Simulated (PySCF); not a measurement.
# C₇H₁₂F+: a tour of settings

Aim: see how C₇H₁₂F+ (`FC[C+]1CCCCC1`) answers to the choice of functional, basis, grid and SCF options.

Programs: PySCF 2.14.0, with density-fitted response routines of our own. Each step states its level of theory. These are calculated values for one molecule, in the gas phase or a continuum, unless marked as measured. Atoms count from 0, in the outputs and in this text.

### 1 The starting structure

20 atoms, charge 1, multiplicity 1; geometry from: GFN2-xTB.

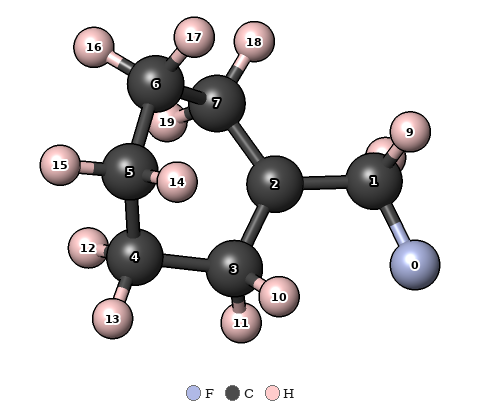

The starting geometry (fluorine light blue, carbon dark grey, hydrogen pink), atoms numbered.

### 2 Nuclear shieldings: B97-2/pcSseg-1

Job settings and geometry (Å):

```
{"job": {"kind": "nmr", "xc": "B97-2", "basis": "pcSseg-1", "pop": true, "scf": {"conv": 1e-06}}, "charge": 1, "multiplicity": 1}
F      2.571104    -1.825984     0.343363
C      2.346000    -0.512050     0.090307
C      0.933279    -0.241546    -0.200173
C     -0.041483    -1.303654    -0.110117
C     -1.474437    -0.826347    -0.266752
C     -1.679397     0.385660     0.645714
C     -0.775603     1.547174     0.236639
C      0.482033     1.083188    -0.560189
H      3.001080    -0.209513    -0.742371
H      2.672500     0.061165     0.975300
H      0.113766    -1.847080     0.835979
H      0.217446    -2.083954    -0.843954
H     -1.680516    -0.543366    -1.300977
H     -2.164063    -1.624849     0.001294
H     -1.460272     0.085157     1.671576
H     -2.721300     0.698127     0.609501
H     -1.317748     2.261246    -0.380554
H     -0.422859     2.077503     1.120804
H      1.268215     1.837187    -0.530351
H      0.127107     0.992615    -1.598075
```

Level: GIAO B97-2/pcSseg-1 NMR shielding, non-relativistic, gas phase.

Command:

```console
$ OMP_NUM_THREADS=1 python probes_run.py task.json out
```

This one command runs all jobs of the session in turn.

What it wrote:

```text
final grid: 154528 points
cycle   1  E = -373.2594171250  dE =  1.255e+00  |g| = 6.168e-01  |ddm| = 3.938e+00
cycle   2  E = -373.1213113358  dE =  1.381e-01  |g| = 1.040e+00  |ddm| = 1.508e+00
cycle   3  E = -373.3385308202  dE = -2.172e-01  |g| = 7.388e-02  |ddm| = 9.475e-01
cycle   4  E = -373.3395247988  dE = -9.940e-04  |g| = 3.848e-02  |ddm| = 9.421e-02
cycle   5  E = -373.3398895094  dE = -3.647e-04  |g| = 9.402e-03  |ddm| = 4.251e-02
cycle   6  E = -373.3399092317  dE = -1.972e-05  |g| = 1.210e-03  |ddm| = 1.042e-02
cycle   7  E = -373.3399095585  dE = -3.268e-07  |g| = 4.344e-04  |ddm| = 1.346e-03
converged SCF energy = -373.3399095585

GIAO shielding tensors (ppm)
atom      isotropic    diamagn.    paramagn.     s11        s22        s33       span
  0 F      383.991     470.237     -86.246    339.257    401.285    411.432     72.175
  1 C       87.081     241.884    -154.803     66.038     76.919    118.286     52.248
  2 C     -158.787     268.019    -426.806   -335.371   -286.156    145.166    480.537
  3 C      123.309     252.096    -128.786     76.676    121.876    171.376     94.700
  4 C      155.703     250.827     -95.124    144.619    151.493    170.995     26.376
  5 C      159.484     249.760     -90.276    149.626    155.861    172.966     23.340
  6 C      149.850     248.693     -98.843    116.492    159.301    173.756     57.264
  7 C      130.632     251.894    -121.262     88.709    130.233    172.955     84.246
  8 H       24.939      25.701      -0.763     20.452     25.693     28.671      8.220
  9 H       25.101      26.576      -1.474     21.169     25.484     28.652      7.483
 10 H       27.099      29.912      -2.814     21.942     27.554     31.800      9.858
 11 H       27.114      28.502      -1.388     21.262     27.177     32.903     11.640
 12 H       29.814      31.362      -1.548     26.052     27.303     36.087     10.035
 13 H       28.878      29.082      -0.204     23.602     27.059     35.973     12.371
 14 H       30.586      31.287      -0.702     25.589     28.398     37.770     12.181
 15 H       29.065      28.636       0.429     24.001     27.041     36.154     12.153
 16 H       28.322      29.034      -0.712     23.560     27.351     34.054     10.494
 17 H       29.379      30.078      -0.698     23.791     27.588     36.759     12.967
 18 H       27.609      30.791      -3.182     23.593     27.041     32.192      8.598
 19 H       28.217      30.266      -2.049     23.931     25.783     34.937     11.005
```

It took 26 s on 1 thread of Arm Neoverse V2, shared host; peak memory 0.81 GiB.

The references, computed at this level on geometries of the same kind, shield at (ppm): 1H TMS 31.82, 13C TMS 186.2, 19F CFCl3 171.8. Their shielding less the atom's gives the shift. The references are single molecules in the gas phase, so shifts against H2O, NH3, PH3, H3PO4 or CFCl3 are not on the usual liquid scales and can be off by tens of ppm. Atoms listed in one row are averaged.

```csv
atoms,environment,σ (ppm),δ (ppm)
C2,carbocation centre,-158.8,345.0
C1,sp3 CH2 bonded to F,87.1,99.1
"C3, C7",sp3 CH2 in a ring,127.0,59.2
"C4, C6",sp3 CH2 in a ring,152.8,33.4
C5,sp3 CH2 in a ring,159.5,26.7
"H8, H9",hydrogen on an sp3 CH2 bonded to F,25.02,6.80
"H10, H11, H18, H19",hydrogen on an sp3 CH2 in a ring,27.51,4.31
"H12, H13, H16, H17",hydrogen on an sp3 CH2 in a ring,29.10,2.72
"H14, H15",hydrogen on an sp3 CH2 in a ring,29.83,2.00
F0,fluorine on an sp3 carbon,384.0,-212.2
```

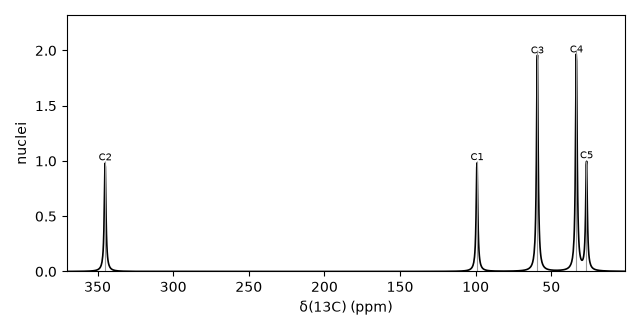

13C lines at the computed shifts, without couplings. Lines are broadened to a width of 1 ppm (Lorentzian).

Charges from the same density, by scheme (e):

```csv
atoms,Mulliken,IAO,Hirshfeld,ESP fit
F0,-0.29,-0.29,-0.06,-0.20
C1,0.32,0.03,0.07,0.07
C2,-0.29,0.31,0.22,0.32
"C3, C7",-0.13,-0.28,-0.03,-0.21
"C4, C6",-0.19,-0.25,-0.04,0.03
C5,-0.21,-0.26,-0.05,-0.14
```

ESP fit charges:

F0 -0.20; C1 0.07; C2 0.32; C3 -0.21; C4 -0.02; C5 -0.14; C6 0.08; C7 -0.21; H8 0.14; H9 0.16; H10 0.17; H11 0.16; H12 0.06; H13 0.08; H14 0.07; H15 0.09; H16 0.07; H17 0.05; H18 0.09; H19 0.17

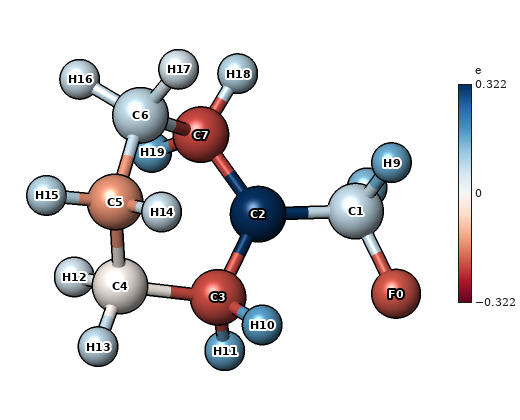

ESP fit charges, as colours on the atoms.

Mayer bond orders: F0–C1 0.94, C1–C2 1.07, C2–C3 1.12, C3–C4 1.05, C4–C5 1.03, C5–C6 1.03, C6–C7 0.97, C7–C2 1.13.

Ring of atoms C2, C3, C4, C5, C6, C7: NICS(0) -1.6, NICS(1) -3.7, NICS(1)zz -2.1 ppm (means of both faces; NICS(1) differs between them: -4.8 and -2.7).

The two faces differ (NICS(1)zz -4.8 and 0.7 ppm).

### 3 Indirect couplings: OLYP/6-31++G**

The job, as its differences from that of step 2:

```diff
@@ -1,2 +1,2 @@
-{"job": {"kind": "nmr", "xc": "B97-2", "basis": "pcSseg-1", "pop": true, "scf": {"conv": 1e-06}}, "charge": 1, "multiplicity": 1}
+{"job": {"kind": "j", "xc": "OLYP", "basis": "6-31++G**", "scf": {"aux": "def2-qzvpp-jkfit"}}, "charge": 1, "multiplicity": 1}
 F      2.571104    -1.825984     0.343363
```

Method: OLYP/6-31++G** indirect spin-spin coupling, non-relativistic, gas phase.

What it wrote:

```text
final grid: 154528 points
cycle   1  E = -373.2867612550  dE =  9.822e-01  |g| = 6.452e-01  |ddm| = 5.400e+00
cycle   2  E = -372.5679247419  dE =  7.188e-01  |g| = 1.755e+00  |ddm| = 6.068e+00
cycle   3  E = -373.3682346145  dE = -8.003e-01  |g| = 2.657e-01  |ddm| = 4.801e+00
cycle   4  E = -373.3863404224  dE = -1.811e-02  |g| = 9.278e-02  |ddm| = 1.174e+00
cycle   5  E = -373.3881309649  dE = -1.791e-03  |g| = 3.406e-02  |ddm| = 4.789e-01
cycle   6  E = -373.3883853022  dE = -2.543e-04  |g| = 1.120e-02  |ddm| = 1.372e-01
cycle   7  E = -373.3884152851  dE = -2.998e-05  |g| = 1.583e-03  |ddm| = 2.061e-02
cycle   8  E = -373.3884158061  dE = -5.210e-07  |g| = 8.126e-04  |ddm| = 7.592e-03
cycle   9  E = -373.3884159639  dE = -1.578e-07  |g| = 1.694e-04  |ddm| = 3.138e-03
cycle  10  E = -373.3884159704  dE = -6.520e-09  |g| = 5.422e-05  |ddm| = 9.337e-04
cycle  11  E = -373.3884159709  dE = -4.999e-10  |g| = 3.448e-05  |ddm| = 2.176e-04
cycle  12  E = -373.3884159712  dE = -2.652e-10  |g| = 4.595e-06  |ddm| = 8.152e-05
converged SCF energy = -373.3884159712

Indirect spin-spin couplings (Hz)
  i      j    bonds     total        FC       PSO       DSO        SD
  0 F    1 C    1   -198.358  -222.317    10.968     0.853    12.138
  0 F    2 C    2     -3.521    16.708   -19.484     0.041    -0.786
  0 F    3 C    3      3.345     5.417    -2.121     0.159    -0.111
  0 F    4 C    4      1.498     1.885    -0.219    -0.165    -0.002
  0 F    5 C    5     -0.192    -0.015     0.012    -0.146    -0.044
  0 F    7 C    3     -2.050     1.422    -3.499    -0.276     0.303
  0 F    8 H    2     34.062    29.890     8.270    -1.101    -2.997
  0 F    9 H    2     32.552    28.217     8.407    -1.057    -3.016
  0 F   10 H    4      1.315     1.877    -1.638     1.168    -0.091
  0 F   11 H    4      1.514     2.088    -1.279     0.821    -0.116
  0 F   12 H    5     -0.554    -0.048     0.377    -0.798    -0.084
  0 F   15 H    6     -0.231     0.137     0.605    -0.942    -0.031
  0 F   16 H    5      1.495     1.647     0.762    -1.053     0.138
  0 F   17 H    5     -0.413    -0.124     0.307    -0.634     0.037
  0 F   18 H    4     -2.364    -0.132    -1.132    -1.049    -0.052
  0 F   19 H    4      3.856     4.603     0.272    -1.031     0.012
  1 C    2 C    1     50.563    54.455    -4.188     0.296         -
  1 C    3 C    2      0.107     0.459    -0.372     0.019         -
  1 C    4 C    3      1.085     1.224    -0.086    -0.052         -
  1 C    5 C    4     -0.223    -0.194     0.003    -0.031         -
  1 C    6 C    3      0.792     0.863    -0.047    -0.023         -
  1 C    7 C    2      3.420     3.648    -0.258     0.030         -
  1 C    8 H    1    167.960   167.136    -0.260     1.084         -
  1 C    9 H    1    164.206   163.352    -0.243     1.097         -
  1 C   10 H    3     -1.040    -0.949    -0.165     0.074         -
  1 C   11 H    3     -2.486    -2.388    -0.098    -0.000         -
  1 C   12 H    4     -0.788    -0.720     0.148    -0.216         -
  1 C   15 H    5      0.191     0.267     0.205    -0.281         -
  1 C   16 H    4      0.700     0.760     0.199    -0.258         -
  1 C   17 H    4     -0.876    -0.874     0.017    -0.019         -
  1 C   18 H    3      5.229     5.130    -0.143     0.242         -
  1 C   19 H    3     -0.252    -0.181     0.094    -0.164         -
  2 C    3 C    1     47.973    52.852    -5.164     0.285         -
  2 C    4 C    2     -0.584     0.215    -0.843     0.044         -
  2 C    5 C    3      2.528     2.935    -0.458     0.051         -
  2 C    6 C    2     -2.326    -1.153    -1.223     0.050         -
  2 C    7 C    1     47.599    52.572    -5.245     0.272         -
  2 C    8 H    2      5.592     5.961    -0.358    -0.010         -
  2 C    9 H    2      7.179     7.445    -0.294     0.028         -
  2 C   10 H    2      4.827     5.396    -0.642     0.073         -
  2 C   11 H    2      8.147     8.404    -0.318     0.060         -
  2 C   12 H    3      2.158     2.504    -0.380     0.034         -
  2 C   13 H    3      6.657     6.931     0.098    -0.372         -
  2 C   14 H    4      0.507     0.428    -0.050     0.129         -
  2 C   16 H    3      6.100     6.401     0.032    -0.333         -
  2 C   17 H    3      3.382     3.379     0.023    -0.020         -
  2 C   18 H    2     -4.379    -3.090    -1.211    -0.079         -
  2 C   19 H    2      5.059     5.238    -0.306     0.127         -
  3 C    4 C    1     46.277    46.791    -0.765     0.251         -
  3 C    5 C    2     -1.657    -1.515    -0.191     0.049         -
  3 C    6 C    3      2.019     2.131    -0.126     0.014         -
  3 C    7 C    2      0.024     0.529    -0.524     0.019         -
  3 C    8 H    3     -0.261    -0.121     0.168    -0.308         -
  3 C    9 H    3     -0.946    -0.833     0.147    -0.259         -
  3 C   10 H    1    144.096   142.449     0.557     1.090         -
  3 C   11 H    1    141.268   139.524     0.679     1.065         -
  3 C   12 H    2     -1.630    -1.647     0.053    -0.036         -
  3 C   13 H    2     -2.295    -2.218    -0.025    -0.053         -
  3 C   14 H    3      3.478     3.346    -0.043     0.176         -
  3 C   15 H    3      8.000     8.133     0.257    -0.391         -
  3 C   16 H    4     -0.404    -0.262     0.155    -0.297         -
  3 C   17 H    4     -0.725    -0.648     0.121    -0.199         -
  3 C   18 H    3      4.454     4.739     0.142    -0.428         -
  3 C   19 H    3     -1.426    -1.370    -0.121     0.066         -
  4 C    5 C    1     41.308    41.435    -0.360     0.233         -
  4 C    6 C    2     -1.398    -1.192    -0.236     0.030         -
  4 C    7 C    3      3.235     3.236    -0.047     0.047         -
  4 C    9 H    4     -0.175    -0.094     0.159    -0.241         -
  4 C   10 H    2     -1.912    -1.933     0.082    -0.060         -
  4 C   11 H    2     -1.261    -1.316     0.131    -0.075         -
  4 C   12 H    1    148.450   146.909     0.580     0.960         -
  4 C   13 H    1    154.650   153.274     0.500     0.877         -
  4 C   14 H    2     -2.960    -2.992     0.077    -0.045         -
  4 C   15 H    2     -3.082    -3.110     0.117    -0.089         -
  4 C   16 H    3      0.053     0.135     0.069    -0.150         -
  4 C   17 H    3      4.534     4.680     0.219    -0.365         -
  4 C   18 H    4      0.656     0.780     0.247    -0.370         -
  5 C    6 C    1     46.815    47.345    -0.756     0.226         -
  5 C    7 C    2     -0.578    -0.501    -0.107     0.029         -
  5 C    9 H    5     -0.228    -0.201     0.051    -0.078         -
  5 C   10 H    3      1.055     1.026    -0.000     0.030         -
  5 C   11 H    3      5.391     5.540     0.245    -0.394         -
  5 C   12 H    2     -2.955    -3.018     0.119    -0.056         -
  5 C   13 H    2     -2.974    -2.994     0.127    -0.106         -
  5 C   14 H    1    147.278   145.728     0.615     0.935         -
  5 C   15 H    1    152.026   150.631     0.530     0.865         -
  5 C   16 H    2     -3.141    -3.036     0.005    -0.109         -
  5 C   17 H    2     -2.654    -2.612     0.049    -0.091         -
  5 C   18 H    3      3.858     3.976     0.260    -0.377         -
  5 C   19 H    3      0.322     0.260     0.119    -0.057         -
  6 C    7 C    1     37.408    37.293    -0.130     0.245         -
  6 C    8 H    4      0.980     1.060     0.129    -0.209         -
  6 C    9 H    4      1.564     1.594    -0.021    -0.009         -
  6 C   10 H    4      1.751     1.813     0.100    -0.162         -
  6 C   11 H    4      2.923     3.010     0.242    -0.330         -
  6 C   12 H    3      3.907     3.844    -0.029     0.091         -
  6 C   13 H    3      7.593     7.710     0.296    -0.412         -
  6 C   14 H    2     -1.528    -1.390    -0.058    -0.080         -
  6 C   15 H    2     -0.649    -0.610     0.072    -0.111         -
  6 C   16 H    1    158.201   157.117     0.245     0.839         -
  6 C   17 H    1    154.113   152.928     0.331     0.855         -
  6 C   18 H    2     -1.047    -1.189     0.224    -0.082         -
  6 C   19 H    2     -6.759    -6.989     0.172     0.059         -
  7 C    8 H    3     -1.095    -1.052    -0.100     0.057         -
  7 C    9 H    3     -0.545    -0.483    -0.103     0.041         -
  7 C   10 H    3     -0.349    -0.168     0.144    -0.326         -
  7 C   11 H    3     -1.002    -0.872     0.132    -0.262         -
  7 C   12 H    4     -0.192    -0.236    -0.155     0.200         -
  7 C   13 H    4      0.576     0.718     0.233    -0.375         -
  7 C   14 H    3     -0.010     0.014     0.128    -0.151         -
  7 C   15 H    3      4.334     4.454     0.224    -0.344         -
  7 C   16 H    2     -1.974    -1.960     0.008    -0.021         -
  7 C   17 H    2     -3.039    -3.140     0.098     0.003         -
  7 C   18 H    1    153.098   151.706     0.454     0.938         -
  7 C   19 H    1    147.872   146.066     0.764     1.042         -
  8 H    9 H    2    -36.273   -35.984     1.493    -1.783         -
  8 H   10 H    4      9.600    10.177     1.181    -1.758         -
  8 H   11 H    4     14.537    14.732     0.339    -0.535         -
  8 H   12 H    5      1.481     1.698     0.467    -0.685         -
  8 H   13 H    5     -0.775    -0.395     0.878    -1.258         -
  8 H   14 H    6      0.354     0.659     0.690    -0.994         -
  8 H   15 H    6      0.161     0.510     0.830    -1.179         -
  8 H   16 H    5     -0.552    -0.306     0.672    -0.917         -
  8 H   17 H    5      1.999     2.191     0.509    -0.701         -
  8 H   18 H    4      0.829     0.478    -0.690     1.041         -
  8 H   19 H    4     14.992    14.994     0.022    -0.024         -
  9 H   10 H    4     10.259    10.367     0.147    -0.255         -
  9 H   11 H    4     13.905    14.477     1.199    -1.771         -
  9 H   12 H    5      1.766     2.134     0.838    -1.206         -
  9 H   13 H    5      0.257     0.595     0.779    -1.117         -
  9 H   14 H    6      0.576     0.529    -0.177     0.224         -
  9 H   15 H    6      0.660     0.946     0.665    -0.950         -
  9 H   16 H    5     -0.374    -0.113     0.650    -0.910         -
  9 H   17 H    5      2.353     2.182    -0.445     0.615         -
  9 H   18 H    4     -0.276    -0.610    -0.659     0.992         -
  9 H   19 H    4     14.007    14.452     1.025    -1.470         -
 10 H   11 H    2    -31.357   -31.464     1.093    -0.986         -
 10 H   12 H    3      1.623     2.424     1.702    -2.503         -
 10 H   13 H    3      3.936     3.844    -0.083     0.175         -
 10 H   14 H    4     -0.452    -0.901    -1.007     1.457         -
 10 H   15 H    4     -0.566    -0.156     0.947    -1.356         -
 10 H   17 H    5      2.300     2.494     0.368    -0.562         -
 10 H   18 H    4      2.614     3.171     1.063    -1.620         -
 10 H   19 H    4     13.155    13.722     1.200    -1.767         -
 11 H   12 H    3     -0.094    -0.139     0.012     0.033         -
 11 H   13 H    3      2.219     2.357     0.326    -0.464         -
 11 H   14 H    4      1.393     1.831     1.055    -1.493         -
 11 H   15 H    4     -1.651    -1.175     1.223    -1.699         -
 11 H   16 H    5     -2.272    -1.860     0.956    -1.368         -
 11 H   17 H    5     -0.359     0.135     1.117    -1.611         -
 11 H   18 H    4     -2.131    -1.583     1.075    -1.624         -
 11 H   19 H    4     17.135    17.180     0.000    -0.045         -
 12 H   13 H    2    -17.569   -17.180     1.667    -2.056         -
 12 H   14 H    3      9.841    10.726     1.808    -2.694         -
 12 H   15 H    3      3.429     3.507     0.240    -0.318         -
 12 H   16 H    4      0.874     0.770    -0.316     0.420         -
 12 H   17 H    4     -1.320    -0.785     1.200    -1.735         -
 12 H   18 H    5     -0.365     0.009     0.857    -1.231         -
 12 H   19 H    5     -0.896    -1.601    -1.710     2.415         -
 13 H   14 H    3      2.415     2.486     0.222    -0.294         -
 13 H   15 H    3      3.127     3.181     0.166    -0.220         -
 13 H   16 H    4     -0.771    -0.321     1.046    -1.497         -
 13 H   17 H    4      0.950     1.446     1.212    -1.708         -
 13 H   18 H    5     -0.731    -0.174     1.254    -1.811         -
 13 H   19 H    5     -0.515    -0.129     0.852    -1.238         -
 14 H   15 H    2    -16.018   -15.613     1.687    -2.092         -
 14 H   16 H    3     10.222    11.055     1.554    -2.387         -
 14 H   17 H    3      7.793     7.578    -0.402     0.617         -
 14 H   18 H    4     -0.496    -0.100     0.864    -1.260         -
 14 H   19 H    4     -2.891    -2.403     1.192    -1.680         -
 15 H   16 H    3      8.597     8.424    -0.268     0.441         -
 15 H   17 H    3      1.109     1.574     0.887    -1.353         -
 15 H   19 H    4      0.682     0.965     0.622    -0.906         -
 16 H   17 H    2    -13.889   -13.440     1.720    -2.170         -
 16 H   18 H    3      0.299     0.526     0.522    -0.749         -
 16 H   19 H    3     16.964    16.662    -0.447     0.749         -
 17 H   18 H    3      5.401     5.229    -0.195     0.367         -
 17 H   19 H    3     -5.245    -4.485     1.656    -2.416         -
 18 H   19 H    2    -18.532   -18.209     1.593    -1.916         -
```

It took 45 s on 1 thread of Arm Neoverse V2, shared host; peak memory 0.74 GiB.

This basis has no tight s functions, so the Fermi-contact terms are rough.

A choice of the couplings up to four bonds, sorted by the number of bonds, with means over like pairs; isotopes 13C, 19F, 1H:

```csv
pair,bonds,J (Hz),Fermi contact (Hz)
F0–C1,1,-198.4,-222.3
C1–H8,1,166.1,165.2
C4–H12,1,153.9,152.6
C5–H14,1,149.7,148.2
C3–H10,1,146.6,144.9
C1–C2,1,50.6,54.5
C2–C3,1,47.8,52.7
C4–C5,1,44.1,44.4
C3–C4,1,41.8,42.0
H8–H9,2,-36.3,-36.0
F0–H8,2,33.3,29.1
H10–H11,2,-24.9,-24.8
H14–H15,2,-16.0,-15.6
H12–H13,2,-15.7,-15.3
C2–H8,2,6.4,6.7
F0–C2,2,-3.5,16.7
C2–H10,2,3.4,4.0
C5–H12,2,-2.9,-2.9
H10–H13,3,6.6,6.4
H12–H14,3,6.1,6.6
H12–H15,3,5.6,5.5
C2–H12,3,4.6,4.8
C4–H16,3,4.0,4.1
C3–H14,3,4.0,4.0
C5–H10,3,2.7,2.7
C3–C6,3,2.6,2.7
C2–C5,3,2.5,2.9
H8–H11,4,9.9,10.0
H10–H18,4,9.9,10.2
H8–H10,4,9.6,9.8
H10–H19,4,5.5,6.1
C4–H18,4,1.3,1.4
F0–H10,4,1.1,2.1
H12–H17,4,-1.0,-0.6
```

Where two rows join the same classes of atoms, they are the two kinds of pair (J and J′ of an AA′XX′ pattern), each a mean over its own pairs alone.

The spin-dipole term was solved for some atoms only; pairs without it lack that part.

Shifts (B97-2/pcSseg-1, unscaled) and these couplings together give the proton spectrum at 500 MHz below.

1H NMR δ 6.80 (d of quint, J = 33.3, 9.7 Hz, 2H), 4.31 (tdd, J = 9.7, 6.6, 1.1 Hz, 4H), 2.72 (q, J = 6.1 Hz, 4H), 2.00 (m, 2H). The letters are first-order; like nuclei with unlike couplings give more lines.

[end of part 1 of 3]
